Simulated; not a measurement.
**Band-structure calculation of KCd**

System: KCd (2 atoms in the cell).
Method: DFT PBE, scalar-relativistic, plane waves, PAW, no spin polarisation.

The structure was made by a generator, so it may or may not be a known phase. Figures and captions count atoms from 1; the log counts them from 0 in places.

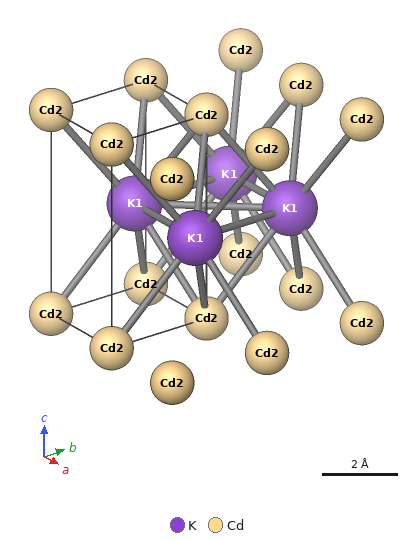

Figure 1. The structure (ball-and-stick view of the cell of the calculation, repeated 2 × 2 × 1, seen slightly off an axis; atoms are numbered from 1 in the order of the input). An atom can appear more than once, as a periodic image. Near neighbours in the periodic cell (some may lie outside the picture): K has 6 Cd at 3.71 Å and 6 K at 4.20 Å; Cd has 6 K at 3.71 Å.

Input
```yaml
crystal:
  lattice:
    - [4.1956851755, 0.0, 0.0]
    - [-2.0978425877, 3.6335699482, 0.0]
    - [0.0, 0.0, 5.618869485]
  atoms:
    - { symbol: K, position: [0.3333333333, 0.6666666667, 0.5] }
    - { symbol: Cd, position: [0.0, 0.0, 0.0] }
basis:
  ecutwfc: 420
kpoints:
  mp_grid: { grid: [18, 18, 10] }
  band_path:
    path:
      - [[0.0, 0.0, 0.0], [0.5, 0.0, 0.0], [0.33333333, 0.33333333, 0.0], [0.0, 0.0, 0.0], [0.0, 0.0, 0.5], [0.5, 0.0, 0.5], [0.33333333, 0.33333333, 0.5], [0.0, 0.0, 0.5]]
      - [[0.5, 0.0, 0.5], [0.5, 0.0, 0.0]]
      - [[0.33333333, 0.33333333, 0.5], [0.33333333, 0.33333333, 0.0]]
    npoints: 14
hamiltonian:
  xc: pbe
scf:
  occupations: { method: gaussian, width: 0.1 }
  n_extra_bands: 6
output:
  forces: true
  stress: true
  eigenvalues: true
  populations: true
  dos: { projected: true, de: 0.02, nscf_kmesh: { grid: [22, 22, 12] } }
  bader: true
  write_density: true
  write_potential: true
  elf: true
  volumetric_format: npy
```

Machine: 1 thread of Intel Xeon @ 2.50GHz (Skylake/Cascade Lake), 189 GiB of memory available, shared host.

Command:
```bash
dft run input.yaml --threads 1 --pin off --max-ram 2560MiB --backend cpu --events-out ev --progress --plain --runs-dir out
```

What the program printed
```
scf.n_extra_bands = 6 over 15 filled bands (N_el = 29.0): the run solves 21 bands
Engine: dft, x86_64-unknown-linux-gnu
Pseudopotentials: kind: paw
Pseudopotential: K, paw, valence charge 9, recommended cutoff 420 eV (normal), K.paw
Pseudopotential: Cd, paw, valence charge 20, recommended cutoff 420 eV (normal), Cd.paw
Functional definition: PBE
  parameter kappa = 0.804
  parameter beta = 0.06672455060314922
  exchange = pbe_x(kappa = kappa, mu = beta*pi^2/3)
  correlation = pbe_c(beta = beta)
Crystal: 2 atoms, lattice volume = 85.661 Å³
Basis set: ecut = 420 eV, 1645 PW (Γ), exchange–correlation on 60×60×80 points (8 copies of the dense FFT grid, shifted against one another)
Bands: 21, of which v1, the nominal top of the filled ones, is band 15 counted from 1 (14 counted from 0)
Symmetry: 12 space group operations
Space group: P-6m2 (ITA 187), of the structure as read, at distance tolerance 4.4e-5 Å
k-points: 222 of 3240 (time reversal used)
Non-local potential: K, projectors of the file, l = 0: 3, l = 1: 2, l = 2: 2
Non-local potential: Cd, projectors of the file, l = 0: 3, l = 1: 2, l = 2: 2, l = 3: 1
PAW form: soft (Blöchl's): semilocal exchange-correlation on the pseudo side does not see the compensation charge
PAW one-centre angular grid: K, 110 points (default); XC on 64 Gauss nodes
PAW one-centre angular grid: Cd, 590 points (default); XC on 64 Gauss nodes
Initial density: superposition of atomic densities (neutral atoms: chi_scale 0, normalization atom), corrected by the library's trained network
Initial wavefunctions: pseudopotential atomic-orbital guess
Functional: x = pbe(κ = 0.804, μ = 0.2195149727645171), c = pbe(β = 0.06672455060314922)
SCF iter   1: F=—  HF=-9792.071181 eV  |F-HF|=—  |Δ(HF+E_count)|=         —  Δρ=1.52e-3  dr2=7.83e-3  ethr=1.77e-3  ⟨swp⟩=6.1  Hψ=22910  notcnv=0  defer=1
preconditioner: auto → LDOS  [metal: Δε(μ)=0.019 eV  Ē_g=13.497 eV  σ=0.100 eV  W_gap=0.11  n_scr=22 (ndim 8)  ℏωp=17.5 eV  f_vac=0.022  D(μ)=1.56/eV (n_scr^D=8)  β→1.0]
SCF iter   2: F=—  HF=-9792.069934 eV  |F-HF|=—  |Δ(HF+E_count)|=   1.25e-3  Δρ=6.70e-4  dr2=8.54e-4  ethr=2.70e-5  ⟨swp⟩=1.1  Hψ=6463  notcnv=0  defer=1
SCF iter   3: F=—  HF=-9792.070143 eV  |F-HF|=—  |Δ(HF+E_count)|=   2.09e-4  Δρ=9.66e-4  dr2=6.86e-4  ethr=2.94e-6  ⟨swp⟩=2.4  Hψ=7423  notcnv=0  defer=1
SCF iter   4: F=—  HF=-9792.069906 eV  |F-HF|=—  |Δ(HF+E_count)|=   2.37e-4  Δρ=1.40e-4  dr2=2.49e-5  ethr=2.37e-6  ⟨swp⟩=2.0  Hψ=7224  notcnv=0  defer=1
SCF iter   5: F=—  HF=-9792.069925 eV  |F-HF|=—  |Δ(HF+E_count)|=   1.89e-5  Δρ=3.25e-5  dr2=1.34e-6  ethr=8.57e-8  ⟨swp⟩=2.0  Hψ=5776  notcnv=0  defer=1
SCF iter   6: F=—  HF=-9792.069925 eV  |F-HF|=—  |Δ(HF+E_count)|=   6.14e-7  Δρ=1.23e-5  dr2=1.63e-7  ethr=4.64e-9  ⟨swp⟩=2.0  Hψ=6654  notcnv=0  defer=1
SCF iter   7: F=-9792.069925 eV  HF=-9792.069925 eV  |F-HF|=5.13e-9  |Δ(HF+E_count)|=   4.84e-8  Δρ=2.14e-6  dr2=6.44e-9  ethr=3.45e-10  ⟨swp⟩=11.3  Hψ=29234  notcnv=0
SCF 1 converged in 7 iterations: F = -9792.069925 eV  dr2 = 6.44e-9
  greatest PAW one-centre occupation: 1.000 electrons in one spin orbital (limit 2), on the Cd atom at site 1 (counted from 0), in its partial waves of l = 0
```

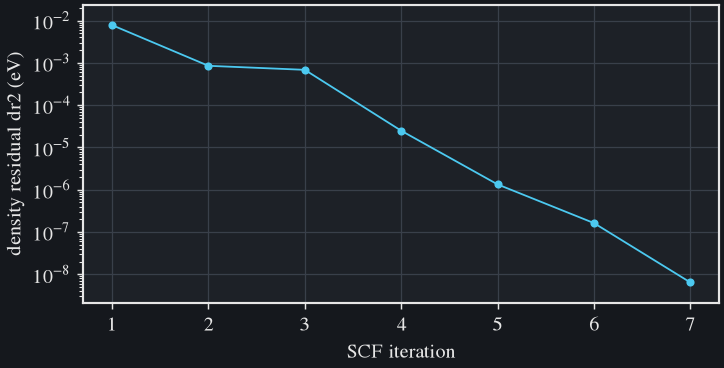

Figure 2. Convergence of the self-consistent field: density residual dr2 against the SCF iteration. The residual falls at every step.

```
NSCF: frozen V_eff on 129 k-points
NSCF: frozen V_eff on 364 k-points
SCF converged after 7 iterations
Free energy (F): -9792.069925 eV
Harris-Foulkes:  -9792.069925 eV  (|F-HF|=5.13e-9)
Internal energy: -9792.061785 eV  (E = F + TS)
E sigma→0 (E₀):  -9792.065855 eV
Entropy (-TS):   -0.008140 eV (-4.070 meV/atom)
Fermi energy:    5.186992 eV
--- Per-component energies (eV) ---
  E_band       = -687.871140
  E_kinetic    = 758.083326
  E_local      = -4964.787031  (includes V_loc(G=0)·N_el)
  E_nonlocal   = 44.642419
  E_hartree    = 2213.647843
  E_xc         = -310.469311
  E_vxc        = -384.479896  (∫ρ·V_xc dr)
  E_paw        = -4864.497367  (= ΣΔE_a)
  E_vpaw       = -568.625105  (= ΣTr[D̂ρ^β])
  E_aug_tail   = 0.000010  (compensation charges beyond the density's cutoff)
  E_ewald      = -2668.681675
  E_smearing   = -0.008140  (= −TS)
  E_closure    = -0.000000  (closes the sum)
  Σ components = -9792.069925   (vs F -9792.069925, Δ=0.00e0)
--- Forces (eV/Å), atoms counted from 1 ---
  atom   1  K      0.00000000     0.00000000     0.00000000
  atom   2  Cd    -0.00000000     0.00000000     0.00000000
  max |Σ_I F_I| component: 2.31e-18 eV/Å
--- Stress (GPa, compression-positive) ---
        0.000327       0.000000       0.000000
       -0.000000       0.000327       0.000000
        0.000000       0.000000       0.013384
  P = ⅓ Tr σ = 0.0047 GPa (0.047 kbar)
--- Band table (eV; the first three rows and the last of 222) ---
  k-point 0: bands = ["-97.6969", "-58.7692", "-58.7384", "-58.7384", "-26.5175", "-9.9926", "-9.9614", "-9.9614", "-3.6231", "-3.5431", "-3.5431", "-3.5394", "-3.5394", "0.3754", "6.0038", "6.3080", "9.4747", "9.4747", "11.4681", "11.4681", "11.7782"]
  k-point 1: bands = ["-97.6969", "-58.7692", "-58.7384", "-58.7384", "-26.5174", "-9.9937", "-9.9614", "-9.9614", "-3.6220", "-3.5432", "-3.5432", "-3.5394", "-3.5394", "0.4174", "5.3363", "7.0040", "9.5084", "9.5084", "11.3502", "11.3502", "11.8565"]
  k-point 2: bands = ["-97.6969", "-58.7692", "-58.7384", "-58.7384", "-26.5174", "-9.9968", "-9.9613", "-9.9613", "-3.6191", "-3.5433", "-3.5433", "-3.5396", "-3.5396", "0.5366", "4.6069", "7.8096", "9.6069", "9.6069", "11.1054", "11.1054", "12.0841"]
  k-point 221: bands = ["-97.6969", "-58.7692", "-58.7386", "-58.7386", "-26.5035", "-10.0768", "-10.0741", "-9.9686", "-3.5863", "-3.5789", "-3.5529", "-3.4985", "-3.4980", "3.0703", "5.6041", "6.0054", "6.1479", "7.4947", "9.3262", "11.6848", "11.7035"]
--- Löwdin populations: 2 sites ---
  site symbol       q [e]
     0      K      8.9815
     1     Cd     19.7142
  spilling = 0.010492 (of n_electrons = 29.000000)
--- Bader charges: 2 sites ---
  site symbol  charge [e]  shift [e]
     0      K      0.6053     0.0000
     1     Cd     -0.6053     0.0000
  estimated error of the sums over rays = 1.1e-4 e
```

File bader_charges.tsv
```
# site	symbol	x_ang	y_ang	z_ang	partial_charge_e	electrons	volume_ang3	relative_density_drop	shared_charge_e	partial_wave_shift_e
# quadrature_error_electrons = 1.1e-4
0	K	0.0000	2.4224	2.8094	0.60534	18.39466	29.41	-	0.60534	0.00000
1	Cd	0.0000	0.0000	0.0000	-0.60534	48.60534	56.25	-	-0.60534	0.00000
```

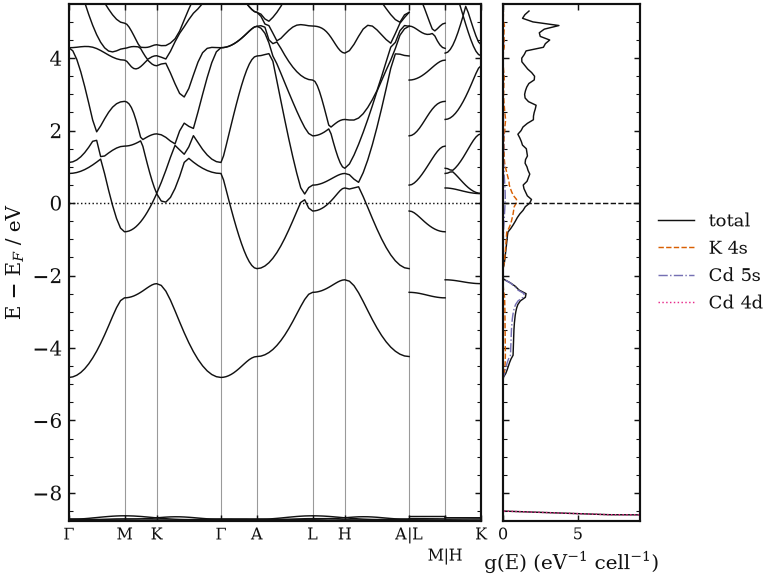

Figure 3. Band structure along Γ–M–K–Γ–A–L–H–A|L–M|H–K and density of states (projected on Löwdin-orthogonalised atomic shells), with energies from the Fermi level. Bands cross the Fermi level: a metal at this level of theory.

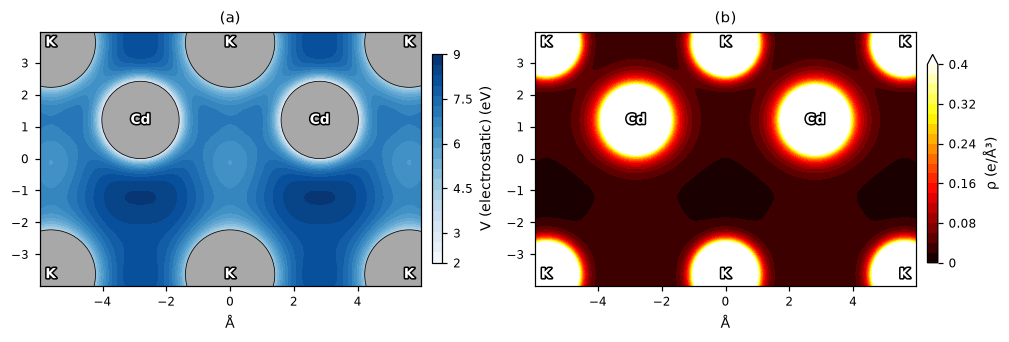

Figure 4. (a) electrostatic potential (local pseudopotential plus Hartree) felt by an electron; (b) valence electron density on the (110) plane of the conventional cell. Grey discs, where drawn, cover atomic cores. The section cuts through K and Cd sites. K–Cd (3.71 Å): ρ is about 0.05 e/Å³ halfway, with its minimum of 0.04 e/Å³ about 1.7 Å from K. Away from the nuclei the density in this plane falls to 0.02 e/Å³ at its lowest. Outside the cores the potential energy rises away from the atoms and is highest about 2.4 Å from the nearest atoms; outside the discs it spans about 6 eV, and its zero is arbitrary. In a PAW calculation such maps are meaningful between the atoms, not at the nuclei.

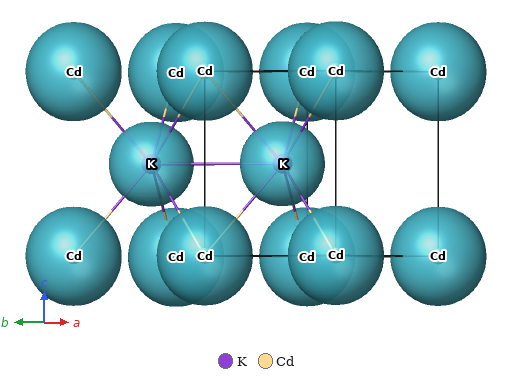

Figure 5. Isosurface of the valence charge density (pseudo) at 0.1 e/Å³ (cyan), seen at an oblique angle. Sticks mark near contacts. The outline is the cell set on symmetry axes. At this value the density breaks into separate islands; it holds about 90 % of the electrons treated as valence (semicore included). It is pinched off along the K–Cd (3.71 Å) and K–K (4.20 Å) contacts. On the grid the lowest density along these lines, outside the cores, is 0.04 e/Å³ (K–Cd, 3.71 Å) and 0.02 e/Å³ (K–K, 4.20 Å).

Summary

```json
{"quantity": "outcome", "value": "converged"}
{"quantity": "space group (tolerance 0.01 Å)", "value": "P-6m2 (187)"}
{"quantity": "electrons treated", "value": "29"}
{"quantity": "free energy", "value": "−9792.0699 eV"}
{"quantity": "Fermi energy", "value": "5.187 eV"}
{"quantity": "gap on the k-point mesh", "value": "none (metallic)"}
{"quantity": "pressure", "value": "0.00 GPa"}
{"quantity": "largest force (length of the vector)", "value": "under 0.001 eV/Å"}
{"quantity": "wall time", "value": "2.8 min"}
{"quantity": "peak memory", "value": "0.72 GiB"}
```
